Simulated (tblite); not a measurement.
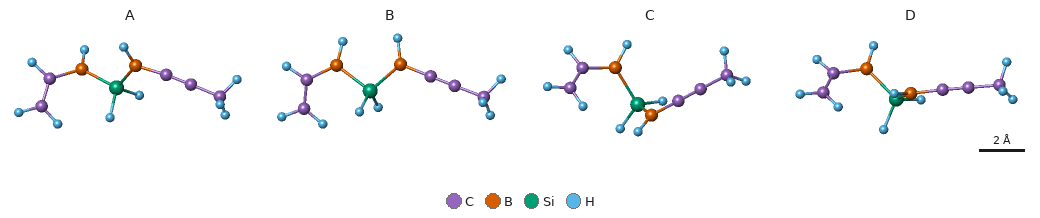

4 geometries from one relaxation of C₅H₁₀B₂Si, in shuffled order. Style: ball-and-stick. Shown at a tilt.

These are results of GFN2-xTB geometry optimisation, gas phase in tblite, not measurements. 

Put them in the order of the run, from the start to the converged end.

Answer. B, A, D, C. They are steps 0, 126, 163, 243, at +62.7 kJ/mol, +9.85 kJ/mol, +4.06 kJ/mol relative to the last. Over 243 geometry steps the energy falls by 62.7 kJ/mol. The largest move after the best rigid fit is that of an H atom, 4.35 Å. Largest moves by element: H 4.35 Å, B 2.33 Å, C 1.71 Å, Si 1.50 Å. Near-neighbour distances that change, for instance: B–C 1.533 → 1.487 Å, B–Si 1.926 → 1.971 Å, C–H 1.126 → 1.091 Å, C–H 1.114 → 1.080 Å. Among the angles between lasting bonds that change: B–Si–H 106.8° → 114.1°, H–Si–H 108.9° → 101.9°, H–C–H 115.8° → 109.1°. Among other motions, groups turn about B–Si by about 100°.

Timing: the GFN2-xTB geometry optimisation behind this (18 atoms in its input) needed 3.1 s of wall time on one thread of Arm Neoverse N1, with a peak memory of 0.18 GiB. The host was shared, so the time is rough.
